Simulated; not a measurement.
# What WC (Fm-3m) distorts into, part 2 of 3

Which phase does WC (Fm-3m) fall into along its unstable mode, and how much energy does it gain?

DFT PBEsol, scalar-relativistic, plane waves, PAW; PAW set soft_1.

So far, highest frequency on the path or at a solved wavevector (cm⁻¹): step 2 (phonons on a q mesh) 693. Also lowest frequency on the path (cm⁻¹): step 2 -156.

### 5. Energy along the mode, all amplitudes (two of the runs are shown above)

An imaginary frequency means negative curvature, so the energy should fall and then rise again as anharmonic terms take over.

Numbers from this step:

| Item | Value |
| --- | --- |
| depth at the lowest point sampled | 5.44 meV/atom |
| largest atomic shift at that point | 0.08 Å |

Table of energy from the parent by largest atomic shift:

| largest atomic shift (Å) | energy from the parent (meV/atom) |
| --- | --- |
| 0.0000 | 0 |
| 0.0400 | -1.67 |
| 0.0800 | -5.44 |
| 0.1400 | -4.00 |
| 0.2200 | 39.0 |

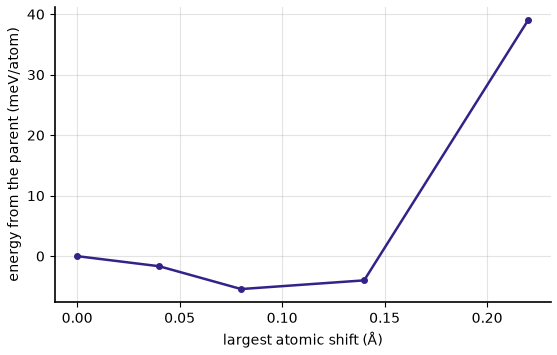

Energy from the parent, plotted against largest atomic shift.

Displacement at unit largest shift by atom:

| atom | x (Å) | y (Å) | z (Å) | size |
| --- | --- | --- | --- | --- |
| W1 | 0.707 | 0.000 | 0.707 | 1.000 |
| W2 | -0.707 | 0.000 | -0.707 | 1.000 |
| W3 | -0.707 | 0.000 | 0.707 | 1.000 |
| W4 | 0.707 | 0.000 | -0.707 | 1.000 |
| C5 | 0.635 | 0.000 | -0.635 | 0.898 |
| C6 | -0.635 | 0.000 | 0.635 | 0.898 |
| C7 | -0.635 | 0.000 | -0.635 | 0.898 |
| C8 | 0.635 | 0.000 | 0.635 | 0.898 |

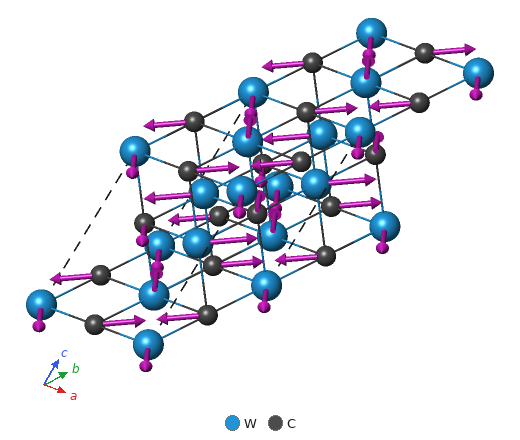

Displacement at unit largest shift as arrows, the longest 1.000 Å. 1×2×1 cells are drawn. Some periodic images of atoms are drawn too.

The lowest of the steps tried is at 0.08 Å, 5.44 meV/atom below the parent; the bottom of the well need not coincide with a step.

### 6. Relaxing from the distorted cell

Starting from the lowest point found, all atoms and the cell are let go, so that strain and other modes of the same symmetry can join in.

File input.yaml:

```yaml
crystal:
  lattice:
    - [0.0, 0.0, -4.3455662117]
    - [4.3455662117, 0.0, 0.0]
    - [2.1727831059, -4.3455662117, -2.1727831059]
  atoms:
    - { symbol: W, position: [0.4869824691, 0.5130175309, 0.0] }
    - { symbol: W, position: [0.0130175309, -0.0130175309, 0.0] }
    - { symbol: W, position: [0.2369824691, 0.7369824691, 0.5] }
    - { symbol: W, position: [0.7630175309, 0.2630175309, 0.5] }
    - { symbol: C, position: [0.5116876943, 0.0116876943, 0.0] }
    - { symbol: C, position: [-0.0116876943, 0.4883123057, 0.0] }
    - { symbol: C, position: [0.2616876943, 0.2383123057, 0.5] }
    - { symbol: C, position: [0.7383123057, 0.7616876943, 0.5] }
kpoints:
  mp_grid: { grid: [10, 10, 10] }
hamiltonian:
  xc: pbesol
  pseudopotentials: { kind: paw, paw: { folder: soft_1 }, xc_functional: pbe }
scf:
  occupations: { method: methfessel_paxton, width: 0.2 }
output:
  forces: true
  stress: true
  eigenvalues: true
relax:
  adjacent_minimum: "off"
  f_tol: 0.002
  max_steps: 120
  cell: { stress_tol: 0.03 }
```

Launch:

```
$ dft run input.yaml --threads 4 --pin off --max-ram 10240MiB --backend cpu --events-out ev --progress --plain --runs-dir out
```

Numbers of over 12 decimals in the logs are rounded to 6 here.

Log:

```text
[...]
Crystal: 8 atoms, lattice volume = 82.061 Å³
Basis set: ecut = 420 eV, 1591 PW (Γ), exchange–correlation on 60×60×72 points (8 copies of the dense FFT grid, shifted against one another)
Bands: 44, of which v1, the nominal top of the filled ones, is band 36 counted from 1 (35 counted from 0)
Symmetry: 8 space group operations
[...]
k-points: 102 of 1000 (time reversal used)
[...]
SCF iter   1: F=—  HF=-42021.351617 eV  |F-HF|=—  |Δ(HF+E_count)|=         —  Δρ=1.43e-1  dr2=2.33e1  ethr=3.10e-3  ⟨swp⟩=4.7  Hψ=16597  notcnv=0
[...]
SCF iter   7: F=-42015.423705 eV  HF=-42015.423705 eV  |F-HF|=1.81e-8  |Δ(HF+E_count)|=   1.20e-6  S|Δr|=    0.00e0  Δρ=6.62e-6  dr2=3.53e-8  ethr=1.39e-10  ⟨swp⟩=8.1  Hψ=21150  notcnv=0
SCF 1 converged in 7 iterations: F = -42015.423705 eV  dr2 = 3.53e-8
[...]
relax step   1: F+E_penalty+E_count = -42015.42370524 eV  Δ(F+E_penalty+E_count) = +0.000e0 eV  max|allowed force component| = 1.428e-1 eV/Å  Δτ_max = 0.0000 Å  P = -0.013 GPa  Ω = 82.061 Å³  (7 SCF iters, dr2 threshold 1.00e-7 eV, accepted)
Crystal: 8 atoms, lattice volume = 82.016 Å³
[...]
SCF iter   4: F=-42015.439113 eV  HF=-42015.439113 eV  |F-HF|=2.77e-7  |Δ(HF+E_count)|=   3.43e-6  S|Δr|=    0.00e0  Δρ=2.69e-5  dr2=5.02e-7  ethr=1.11e-9  ⟨swp⟩=4.3  Hψ=18881  notcnv=0
SCF 2 converged in 4 iterations: F = -42015.439113 eV  dr2 = 5.02e-7
relax step   2: F+E_penalty+E_count = -42015.43911278 eV  Δ(F+E_penalty+E_count) = -1.541e-2 eV  max|allowed force component| = 1.190e-1 eV/Å  Δτ_max = 0.0124 Å  P = +0.303 GPa  Ω = 82.016 Å³  energy of the carried Pulay correction = +6.677e-5 eV  (4 SCF iters, dr2 threshold 8.00e-7 eV, accepted)
Crystal: 8 atoms, lattice volume = 82.198 Å³
Basis set: ecut = 420 eV, 1623 PW (Γ), exchange–correlation on 60×60×72 points (8 copies of the dense FFT grid, shifted against one another)
[...]
SCF iter   5: F=-42015.440652 eV  HF=-42015.440652 eV  |F-HF|=7.07e-8  |Δ(HF+E_count)|=   2.98e-6  S|Δr|=    0.00e0  Δρ=1.91e-5  dr2=2.31e-7  ethr=1.11e-9  ⟨swp⟩=7.0  Hψ=18654  notcnv=0
SCF 3 converged in 5 iterations: F = -42015.440652 eV  dr2 = 2.31e-7
relax step   3: F+E_penalty+E_count = -42015.44065175 eV  Δ(F+E_penalty+E_count) = -1.539e-3 eV  max|allowed force component| = 1.477e-1 eV/Å  Δτ_max = 0.0581 Å  P = +0.121 GPa  Ω = 82.198 Å³  energy of the carried Pulay correction = -2.016e-4 eV  (5 SCF iters, dr2 threshold 8.00e-7 eV, accepted)
[... from here on, the SCF cycles and remarks between the steps are left out ...]
relax step   4: F+E_penalty+E_count = -42015.45192592 eV  Δ(F+E_penalty+E_count) = -1.127e-2 eV  max|allowed force component| = 3.634e-2 eV/Å  Δτ_max = 0.0332 Å  P = -0.739 GPa  Ω = 82.301 Å³  energy of the carried Pulay correction = -3.527e-4 eV  (5 SCF iters, dr2 threshold 8.00e-7 eV, accepted)
relax step   5: F+E_penalty+E_count = -42015.45386477 eV  Δ(F+E_penalty+E_count) = -1.939e-3 eV  max|allowed force component| = 2.175e-2 eV/Å  Δτ_max = 0.0097 Å  P = +0.348 GPa  Ω = 82.091 Å³  energy of the carried Pulay correction = -4.417e-5 eV  (4 SCF iters, dr2 threshold 8.00e-7 eV, accepted)
relax step   6: F+E_penalty+E_count = -42015.45425025 eV  Δ(F+E_penalty+E_count) = -3.855e-4 eV  max|allowed force component| = 2.048e-2 eV/Å  Δτ_max = 0.0059 Å  P = +0.073 GPa  Ω = 82.164 Å³  energy of the carried Pulay correction = -1.506e-4 eV  (4 SCF iters, dr2 threshold 3.60e-7 eV, accepted)
relax step   7: F+E_penalty+E_count = -42015.45576936 eV  Δ(F+E_penalty+E_count) = -1.519e-3 eV  max|allowed force component| = 6.118e-2 eV/Å  Δτ_max = 0.0162 Å  P = -0.095 GPa  Ω = 82.234 Å³  energy of the carried Pulay correction = -2.537e-4 eV  (5 SCF iters, dr2 threshold 9.45e-8 eV, accepted)
relax step   8: F+E_penalty+E_count = -42013.99511918 eV  Δ(F+E_penalty+E_count) = +1.461e0 eV  max|allowed force component| = 3.286e0 eV/Å  Δτ_max = 0.1950 Å  P = +5.089 GPa  Ω = 82.968 Å³  energy of the carried Pulay correction = -1.329e-3 eV  (6 SCF iters, dr2 threshold 8.00e-7 eV, rejected (line search))
relax step   9: F+E_penalty+E_count = -42015.48114147 eV  Δ(F+E_penalty+E_count) = -2.537e-2 eV  max|allowed force component| = 1.982e-1 eV/Å  Δτ_max = 0.0378 Å  P = -0.323 GPa  Ω = 82.256 Å³  energy of the carried Pulay correction = -2.863e-4 eV  (9 SCF iters, accepted)
relax step  10: F+E_penalty+E_count = -42015.56131654 eV  Δ(F+E_penalty+E_count) = -8.018e-2 eV  max|allowed force component| = 1.163e-1 eV/Å  Δτ_max = 0.0964 Å  P = +1.923 GPa  Ω = 81.812 Å³  energy of the carried Pulay correction = +3.675e-4 eV  (5 SCF iters, dr2 threshold 8.00e-7 eV, accepted)
relax step  11: F+E_penalty+E_count = -42015.55089040 eV  Δ(F+E_penalty+E_count) = +1.043e-2 eV  max|allowed force component| = 4.610e-1 eV/Å  Δτ_max = 0.0527 Å  P = +0.897 GPa  Ω = 82.102 Å³  energy of the carried Pulay correction = -6.006e-5 eV  (5 SCF iters, dr2 threshold 8.00e-7 eV, rejected (line search))
relax step  12: F+E_penalty+E_count = -42015.57619254 eV  Δ(F+E_penalty+E_count) = -1.488e-2 eV  max|allowed force component| = 4.998e-2 eV/Å  Δτ_max = 0.0263 Å  P = -0.368 GPa  Ω = 82.220 Å³  energy of the carried Pulay correction = -2.333e-4 eV  (8 SCF iters, accepted)
relax step  13: F+E_penalty+E_count = -42015.57244159 eV  Δ(F+E_penalty+E_count) = +3.751e-3 eV  max|allowed force component| = 6.959e-2 eV/Å  Δτ_max = 0.0125 Å  P = -0.466 GPa  Ω = 82.196 Å³  energy of the carried Pulay correction = -1.975e-4 eV  (5 SCF iters, dr2 threshold 8.00e-7 eV, rejected (line search))
relax step  14: F+E_penalty+E_count = -42015.57972413 eV  Δ(F+E_penalty+E_count) = -3.532e-3 eV  max|allowed force component| = 1.436e-2 eV/Å  Δτ_max = 0.0154 Å  P = -0.042 GPa  Ω = 82.161 Å³  energy of the carried Pulay correction = -1.463e-4 eV  (7 SCF iters, accepted)
relax step  15: F+E_penalty+E_count = -42015.58004992 eV  Δ(F+E_penalty+E_count) = -3.258e-4 eV  max|allowed force component| = 8.812e-3 eV/Å  Δτ_max = 0.0067 Å  P = +0.294 GPa  Ω = 82.074 Å³  energy of the carried Pulay correction = -1.883e-5 eV  (4 SCF iters, dr2 threshold 2.74e-7 eV, accepted)
relax step  16: F+E_penalty+E_count = -42015.58003960 eV  Δ(F+E_penalty+E_count) = +1.032e-5 eV  max|allowed force component| = 7.978e-4 eV/Å  Δτ_max = 0.0010 Å  P = +0.002 GPa  Ω = 82.141 Å³  energy of the carried Pulay correction = -1.172e-4 eV  (4 SCF iters, dr2 threshold 3.21e-7 eV, accepted)
relax step  17: F+E_penalty+E_count = -42015.58054345 eV  Δ(F+E_penalty+E_count) = -5.039e-4 eV  max|allowed force component| = 7.059e-4 eV/Å  Δτ_max = 0.0000 Å  P = +0.003 GPa  Ω = 82.141 Å³  stress off target by 4.53e-2 GPa  SCF on the basis re-selected at this cell (its energy is not comparable with the rows above)  (5 SCF iters)
relax step  18: F+E_penalty+E_count = -42015.58054421 eV  Δ(F+E_penalty+E_count) = -7.616e-7 eV  max|allowed force component| = 1.685e-3 eV/Å  Δτ_max = 0.0003 Å  P = +0.004 GPa  Ω = 82.143 Å³  energy of the carried Pulay correction = -1.234e-6 eV  (4 SCF iters, dr2 threshold 5.14e-9 eV, accepted)
[...]
SCF iter   4: F=-42015.580548 eV  HF=-42015.580548 eV  |F-HF|=2.18e-11  |Δ(HF+E_count)|=    0.00e0  S|Δr|=    0.00e0  Δρ=1.27e-7  dr2=5.95e-12  ethr=1.00e-12  ⟨swp⟩=5.4  Hψ=17922  notcnv=0
SCF 19 converged in 4 iterations: F = -42015.580548 eV  dr2 = 5.95e-12
relax step  19: F+E_penalty+E_count = -42015.58054759 eV  Δ(F+E_penalty+E_count) = -3.379e-6 eV  max|allowed force component| = 1.704e-3 eV/Å  Δτ_max = 0.0000 Å  P = +0.004 GPa  Ω = 82.143 Å³  stress off target by 5.03e-3 GPa  SCF on the basis re-selected at this cell (its energy is not comparable with the rows above)  (4 SCF iters)
[...]
SCF converged after 4 iterations
[...]
Free energy (F): -42015.580548 eV
[...]
Internal energy: -42015.583455 eV  (E = F + TS)
E sigma→0 (E₀):  -42015.581275 eV
Entropy (-TS):   0.002908 eV (0.363 meV/atom)
Fermi energy:    21.910096 eV
[...]
--- Forces (eV/Å), atoms counted from 1 ---
  atom   1  W     -0.00039458     0.00170447    -0.00039458
  atom   2  W      0.00039458     0.00170447     0.00039458
  atom   3  W      0.00039458    -0.00170447    -0.00039458
  atom   4  W     -0.00039458    -0.00170447     0.00039458
  atom   5  C      0.00044097    -0.00029791    -0.00044097
  atom   6  C     -0.00044097    -0.00029791     0.00044097
  atom   7  C     -0.00044097     0.00029791    -0.00044097
  atom   8  C      0.00044097     0.00029791     0.00044097
  max |Σ_I F_I| component: 3.47e-18 eV/Å
--- Stress (GPa, compression-positive) ---
        0.002800      -0.000000       0.000000
       -0.000000       0.005029       0.000000
        0.000000       0.000000       0.002800
  P = ⅓ Tr σ = 0.0035 GPa (0.035 kbar)
--- Band table (eV; the first three rows and the last of 102) ---
  k-point 0: bands = [... 32 lower, 20.1368, 20.6705, 20.6705, 20.8744, 20.8744, 21.0213, 21.1843, 21.4447, ... 4 higher]
  k-point 1: bands = [... 32 lower, 20.0623, 20.0623, 20.5095, 20.5095, 21.0661, 21.0661, 21.2146, 22.7503, ... 4 higher]
  k-point 2: bands = [... 32 lower, 19.8816, 19.8816, 20.1237, 20.1237, 21.3008, 21.5165, 21.5165, 22.9425, ... 4 higher]
  k-point 101: bands = [... 32 lower, 22.2007, 22.2007, 22.6382, 22.6382, 22.7900, 22.7900, 22.8094, 22.8094, ... 4 higher]
--- Relaxed structure (17 steps of the walk, 14 accepted, 2 SCFs on fresh bases) ---
  F+E_penalty+E_count = -42015.58054759 eV   max|allowed force component| = 1.704e-3 eV/Å   (the final SCF, on the basis selected at the relaxed cell)
  cell:  # Å, volume = 82.1426 Å³
    - [6.313712552936575e-18, 2.475890554260983e-11, -4.303652]
    - [4.303652, 2.4758902994987987e-11, -6.313712552951226e-18]
    - [2.151826, -4.435003, -2.151826]
  atoms:
    - { symbol: W, position: [0.486097, 0.486110, 0.027794] }
    - { symbol: W, position: [-0.013890, -0.013903, 0.027794] }
    - { symbol: W, position: [0.263890, 0.763890, 0.472206] }
    - { symbol: W, position: [0.763903, 0.263903, 0.472206] }
    - { symbol: C, position: [0.512003, 0.012003, -0.024010] }
    - { symbol: C, position: [0.012007, 0.512007, -0.024010] }
    - { symbol: C, position: [0.237993, 0.237997, 0.524010] }
    - { symbol: C, position: [0.737997, 0.737993, 0.524010] }
```

Run time: 3 min. Hardware: 4 threads of Arm Neoverse V1, shared host; peak memory 0.63 GiB; 12 min of CPU time.

Step by step:

| step | energy less that of the first step (eV) | largest force component (eV/Å) | pressure (GPa) | volume (Å³) |
| --- | --- | --- | --- | --- |
| 1 | 0.0000 | 0.1428 | -0.01 | 82.06 |
| 2 | -0.0154 | 0.1190 | 0.30 | 82.02 |
| 3 | -0.0169 | 0.1477 | 0.12 | 82.20 |
| 4 | -0.0282 | 0.0363 | -0.74 | 82.30 |
| 5 | -0.0302 | 0.0217 | 0.35 | 82.09 |
| 6 | -0.0305 | 0.0205 | 0.07 | 82.16 |
| 7 | -0.0321 | 0.0612 | -0.10 | 82.23 |
| 8 | 1.4286 | 3.2863 | 5.09 | 82.97 |
| 9 | -0.0574 | 0.1982 | -0.32 | 82.26 |
| 10 | -0.1376 | 0.1163 | 1.92 | 81.81 |
| 11 | -0.1272 | 0.4610 | 0.90 | 82.10 |
| 12 | -0.1525 | 0.0500 | -0.37 | 82.22 |
| 13 | -0.1487 | 0.0696 | -0.47 | 82.20 |
| 14 | -0.1560 | 0.0144 | -0.04 | 82.16 |
| 15 | -0.1563 | 0.0088 | 0.29 | 82.07 |
| 16 | -0.1563 | 0.0008 | 0.00 | 82.14 |
| 17* | -0.1568 | 0.0007 | 0.00 | 82.14 |
| 18 | -0.1568 | 0.0017 | 0.00 | 82.14 |
| 19* | -0.1568 | 0.0017 | 0.00 | 82.14 |

Relaxation steps marked * repeat the geometry before them on a plane-wave basis chosen anew for their cell, so energy and pressure can jump there. Relaxation steps 8, 11, 13 were tried and not accepted.

The run keeps the 8 symmetry operations that it works with, so distortions that break them were not tested.

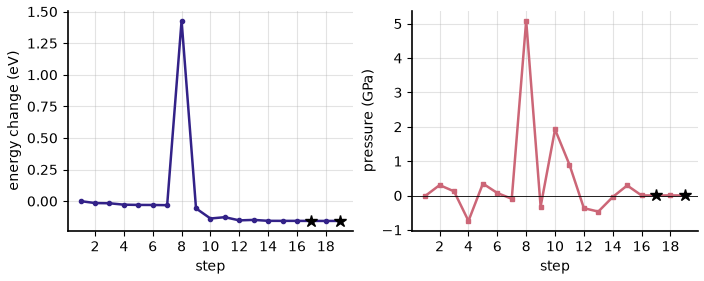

Energy and pressure along the relaxation. Stars mark steps on a basis chosen anew.

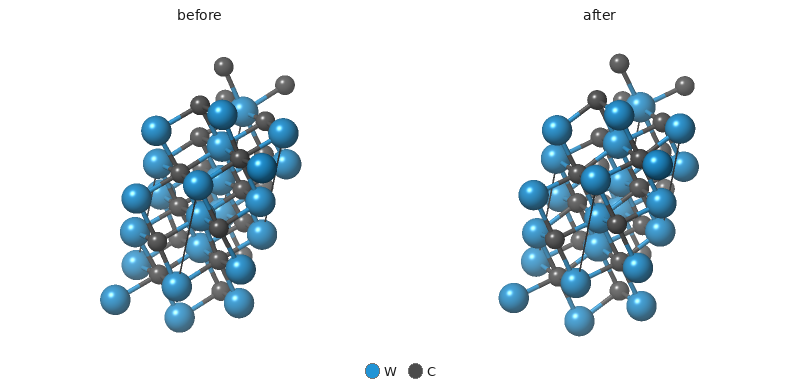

The structure before and after the relaxation, drawn at the same scale.

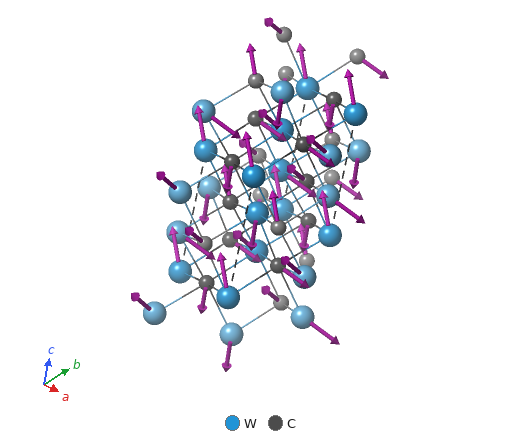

Displacements in the relaxation, exaggerated, measured against the changing cell; the longest in the cell stands for 0.15 Å. Some periodic images of atoms are drawn too.

| cell as run | before | after | change |
| --- | --- | --- | --- |
| a (Å) | 4.346 | 4.304 | -1.0 % |
| b (Å) | 4.346 | 4.304 | -1.0 % |
| c (Å) | 5.322 | 5.379 | +1.1 % |
| α (°) | 65.91 | 66.42 | +0.8 % |
| β (°) | 65.91 | 66.42 | +0.8 % |
| volume (Å³/atom) | 10.26 | 10.27 | +0.1 % |

The atoms that moved most (Å, as changes of fractional coordinates times the final cell):

| atom | dx | dy | dz | length |
| --- | --- | --- | --- | --- |
| W4 | -0.056 | 0.123 | 0.056 | 0.147 |
| W2 | 0.056 | -0.123 | 0.056 | 0.147 |
| W1 | -0.056 | -0.123 | -0.056 | 0.147 |
| W3 | 0.056 | 0.123 | -0.056 | 0.147 |
| C8 | -0.050 | -0.106 | -0.050 | 0.128 |
| C6 | 0.050 | 0.106 | -0.050 | 0.128 |
| C5 | -0.050 | 0.106 | 0.050 | 0.128 |
| C7 | 0.050 | -0.106 | 0.050 | 0.128 |

Final coordinates:

```xyz
8
Lattice="0.0000 0.0000 -4.3037 4.3037 0.0000 0.0000 2.1518 -4.4350 -2.1518" Properties=species:S:1:pos:R:3 pbc="T T T"
W     2.1519   -0.1233   -2.1518
W     0.0000   -0.1233    0.0000
W     4.3036   -2.0942   -2.1518
W     2.1519   -2.0942   -4.3037
C     0.0000    0.1065   -2.1518
C     2.1518    0.1065    0.0000
C     2.1518   -2.3240   -2.1518
C     4.3036   -2.3240   -4.3037
```

This step gave:

```
pressure        : 0.003543 GPa
volume per atom : 10.27 Å³
```

The distorted start has space group I-42m; the relaxation ends in P4/nmm.

[end of part 2 of 3]

[Logs are printed without paths, hosts, clocks, repeated set-up lines and the standing remarks that a program may print on its own settings, such as how far it seeks lower states.]

[Hosts, paths, dates, database ids (printed as entryN), source tags and the programs' standing remarks are cut or masked in the printed files.]
